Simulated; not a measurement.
# Electron bands of 1T-PtS₂ 3 layers

1T-PtS₂ 3 layers, with a = 3.568 Å in the plane. The plot shows bands taken from a PBE calculation by the program (a plane-wave cutoff of 420 eV and 18 × 18 × 1 k-points). Zero is the top of the valence band.

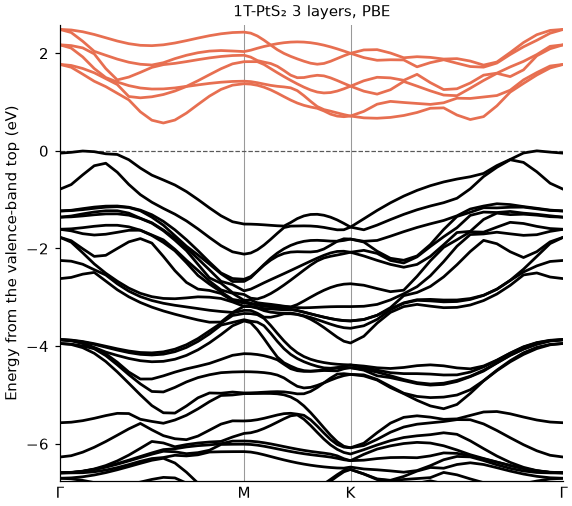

Along this path the valence-band top lies between Γ and K (about 12 % of the way from Γ) and the conduction-band bottom between M and Γ (about 44 % of the way from M). That makes an indirect gap of 0.57 eV. Vertical transitions start at 1.13 eV, between M and Γ (about 50 % of the way from M). Another maximum, between Γ and M (about 12 % of the way from Γ), lies only 3 meV lower. Spin–orbit coupling is left out.

The run (SCF, bands and DOS, PBE-D3(BJ), PtS2, 9 atoms, k-mesh 18×18×1, cutoff 420 eV) took 58 s on 4 threads of AMD EPYC (Zen 3), shared host.
